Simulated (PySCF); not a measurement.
# C4H7FO3: runs on many settings, part 2 of 2

PySCF 2.14.0. Atoms count from 0. The steps go on from the part before.

## Step 5: NMR shieldings: PBE0/pcSseg-1

The job: settings as JSON, then the geometry in Å.

```
{"job": {"kind": "nmr", "xc": "PBE0", "basis": "pcSseg-1", "pop": false, "scf": {"conv": 0.001, "max_cycle": 78}}, "charge": 0, "multiplicity": 1}
C      2.070983    -0.060988    -0.888367
O      1.309391    -0.331940     0.288380
C      0.047264     0.154124     0.320185
C     -0.581980    -0.172277     1.663116
F      0.069235     1.529685     0.149286
O     -0.675873    -0.353576    -0.798521
C     -1.963025    -0.059328    -0.978554
O     -2.675187     0.583184    -0.276620
H      2.146901     1.015307    -1.055858
H      3.054661    -0.478967    -0.691699
H      1.623564    -0.542572    -1.759296
H     -0.713263    -1.247135     1.739691
H     -1.537641     0.335241     1.751731
H      0.094895     0.168720     2.440644
H     -2.274339    -0.531490    -1.926030
```

Method: GIAO PBE0/pcSseg-1 NMR shielding, non-relativistic, gas phase.

Output:

```text
final grid: 127664 points
cycle   1  E = -481.3673482854  dE =  1.348e+00  |g| = 1.131e+00  |ddm| = 3.281e+00
cycle   2  E = -480.9389061440  dE =  4.284e-01  |g| = 1.914e+00  |ddm| = 1.693e+00
cycle   3  E = -481.5741024898  dE = -6.352e-01  |g| = 3.506e-01  |ddm| = 1.231e+00
cycle   4  E = -481.5956182401  dE = -2.152e-02  |g| = 8.295e-02  |ddm| = 2.360e-01
cycle   5  E = -481.5966624799  dE = -1.044e-03  |g| = 2.222e-02  |ddm| = 4.786e-02
cycle   6  E = -481.5967578850  dE = -9.541e-05  |g| = 6.210e-03  |ddm| = 1.521e-02
converged SCF energy = -481.5967578850

GIAO shielding tensors (ppm)
atom      isotropic    diamagn.    paramagn.     s11        s22        s33       span
  0 C      135.298     245.271    -109.973    108.105    112.809    184.980     76.875
  1 O      241.379     397.973    -156.594    185.753    245.047    293.337    107.584
  2 C       59.170     242.852    -183.682     45.128     64.129     68.254     23.126
  3 C      160.787     249.328     -88.541    145.461    148.544    188.357     42.896
  4 F      269.846     478.454    -208.608    153.029    300.934    355.575    202.546
  5 O       68.153     405.796    -337.643    -91.673    121.764    174.368    266.041
  6 C       24.701     246.033    -221.332    -83.174     73.215     84.062    167.236
  7 O     -123.824     401.237    -525.062   -425.278   -239.995    293.800    719.078
  8 H       27.777      29.621      -1.844     23.235     26.301     33.795     10.560
  9 H       28.077      28.463      -0.386     23.921     25.968     34.342     10.421
 10 H       27.794      30.174      -2.380     23.065     26.531     33.786     10.721
 11 H       30.288      30.294      -0.006     26.959     28.004     35.901      8.942
 12 H       28.471      30.173      -1.701     23.236     28.404     33.774     10.539
 13 H       29.874      29.535       0.339     25.979     28.136     35.506      9.527
 14 H       23.718      26.605      -2.887     18.917     23.849     28.389      9.471
```

It took 29 s on 1 thread of Intel Xeon 6975P-C, shared host; peak memory 0.8 GiB.

It converged, yet the result is unsound: the SCF threshold of 0.001 Eh is far too loose.

## Step 6: TDDFT and polarisability: wB97X-D/6-31++G** in acetonitrile

The job, as its differences from that of step 5:

```diff
@@ -1,2 +1,2 @@
-{"job": {"kind": "nmr", "xc": "PBE0", "basis": "pcSseg-1", "pop": false, "scf": {"conv": 0.001, "max_cycle": 78}}, "charge": 0, "multiplicity": 1}
+{"job": {"kind": "uv", "xc": "wB97X-D", "basis": "6-31++G**", "solvent": "acetonitrile", "nstates": 12, "ntriplets": 5, "tda": false}, "charge": 0, "multiplicity": 1}
 C      2.070983    -0.060988    -0.888367
```

Level: TDDFT wB97X-D/6-31++G**, vertical, IEF-PCM acetonitrile (non-equilibrium linear response), core orbitals frozen in the response.

Output:

```text
coarse grid: 13032 points
cycle   1  E = -481.8448463786  dE =  1.499e+00  |g| = 1.124e+00  |ddm| = 3.671e+00
cycle   2  E = -481.7657624371  dE =  7.908e-02  |g| = 1.372e+00  |ddm| = 1.927e+00
cycle   3  E = -482.0878221292  dE = -3.221e-01  |g| = 1.442e-01  |ddm| = 1.116e+00
cycle   4  E = -482.0910562279  dE = -3.234e-03  |g| = 6.269e-02  |ddm| = 1.610e-01
cycle   5  E = -482.0917701931  dE = -7.140e-04  |g| = 1.075e-02  |ddm| = 7.276e-02
cycle   6  E = -482.0917964298  dE = -2.624e-05  |g| = 3.384e-03  |ddm| = 1.711e-02
cycle   7  E = -482.0917996482  dE = -3.218e-06  |g| = 1.008e-03  |ddm| = 6.203e-03
final grid: 127664 points
cycle   8  E = -482.0348496998  dE = -1.365e-04  |g| = 7.956e-03  |ddm| = 1.511e-01
cycle   9  E = -482.0348525730  dE = -2.873e-06  |g| = 8.351e-03  |ddm| = 2.340e-02
cycle  10  E = -482.0348637820  dE = -1.121e-05  |g| = 7.273e-04  |ddm| = 5.481e-03
cycle  11  E = -482.0348639314  dE = -1.494e-07  |g| = 4.799e-04  |ddm| = 2.221e-03
cycle  12  E = -482.0348639841  dE = -5.275e-08  |g| = 1.420e-04  |ddm| = 8.532e-04
cycle  13  E = -482.0348639888  dE = -4.734e-09  |g| = 5.413e-05  |ddm| = 1.815e-04
cycle  14  E = -482.0348639897  dE = -8.944e-10  |g| = 1.581e-05  |ddm| = 1.267e-04
converged SCF energy = -482.0348639897

Static polarisability (au): isotropic 73.138, principal 62.276 72.954 84.185

Singlet excitations
state   eV       nm        f      main configurations
  1   5.9790    207.4   0.00185   H->L+1 0.73, H-1->L+1 0.20
  2   8.1971    151.3   0.02071   H->L 0.39, H-2->L+1 0.14, H-1->L+1 0.12
  3   8.2817    149.7   0.09498   H-1->L+1 0.26, H-2->L+1 0.22, H->L 0.15
  4   8.3984    147.6   0.00348   H-1->L 0.54, H->L+3 0.16
  5   8.6967    142.6   0.09175   H-3->L+1 0.40, H-4->L+1 0.18, H-2->L+1 0.18
  6   8.7591    141.5   0.00497   H-1->L+1 0.35, H-2->L+1 0.26, H-4->L+1 0.13
  7   8.8354    140.3   0.08787   H->L+2 0.65, H->L+6 0.09
  8   9.0044    137.7   0.00745   H-1->L+2 0.30, H->L+4 0.13, H-1->L+3 0.10
  9   9.2285    134.3   0.00562   H->L+4 0.20, H-1->L+2 0.17, H-2->L 0.10
 10   9.3495    132.6   0.01496   H-2->L 0.20, H->L+4 0.16, H-1->L+3 0.13
 11   9.3622    132.4   0.01401   H->L+3 0.15, H->L 0.13, H-1->L 0.12
 12   9.4316    131.5   0.01865   H-1->L+4 0.44, H->L+6 0.11

Triplet excitations (Tamm-Dancoff, eV): 5.4778 6.4504 8.1204 8.1624 8.3298
```

Run time: 65 s. Hardware: 1 thread of Intel Xeon 6975P-C, shared host; peak memory 0.95 GiB.

This run: HOMO -10.51 eV, LUMO 1.29 eV; lowest singlet 5.98 eV.

## Step 7: Side by side: electronic excitations

Excitations and ground-state properties, with basis size and wall time:

```csv
run,lowest singlet (eV),brightest (eV),f,gap (eV),α (Å³),μ (D),functions,time
WP04/6-31G,5.70,8.48,0.093,6.80,6.96,2.53,86,7.5 s
wB97X-D/6-31++G** in acetonitrile,5.98,8.28,0.095,11.81,10.84,3.34,186,65 s
```

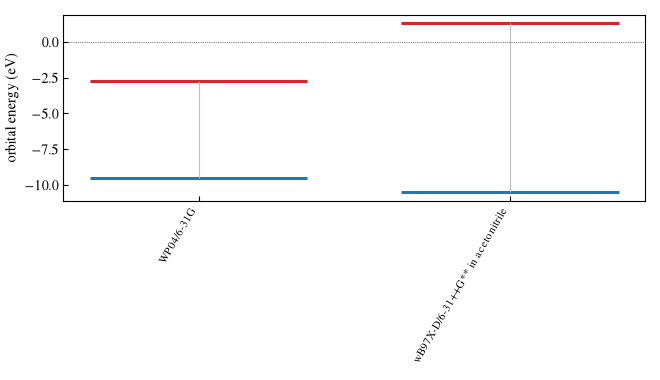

HOMO (blue) and LUMO (red) run by run.

## Step 8: Results

The summary covers parts 1 to 2.

| quantity | value |
| --- | --- |
| lowest singlet (WP04/6-31G) | 5.70 eV (217 nm), f = 0.002 |
| brightest single state of those computed | state 5, 8.48 eV, f = 0.093 |
| largest coupling of the table (wB97X/aug-cc-pVDZ) | 1J(C,H) C6–H14, 207.5 Hz |
| range of the lowest singlet | 5.70 to 5.98 eV |
| property runs in this session | 5, of which 0 failed and 2 gave unsound results |

What this shows: Single values in the summary come from the first run of each kind that ended normally (WP04/6-31G; wB97X/aug-cc-pVDZ), which need not be the best level. The first singlet state (HOMO→LUMO 0.93) lies at 5.70 eV and is weak; of the 6 states computed, the strongest absorption comes from state 5 at 8.48 eV. The basis of WP04/6-31G has no diffuse functions, so Rydberg states are missing and the high states are unreliable. Of the pairs tabulated at wB97X/aug-cc-pVDZ, C6–H14 couples most strongly (207.5 Hz; Fermi contact 206.9 Hz). Couplings across rotatable bonds belong to this one conformer; where others are populated, the observed values are averages. The lowest singlet runs from 5.70 eV (WP04/6-31G) to 5.98 eV (wB97X-D/6-31++G** in acetonitrile), while the orbital gap spans 6.80 to 11.81 eV. The lowest state need not be the same one in every run. The runs solved for a few states only, so the brightest column depends on that window. Couplings from bases without tight functions are rough.
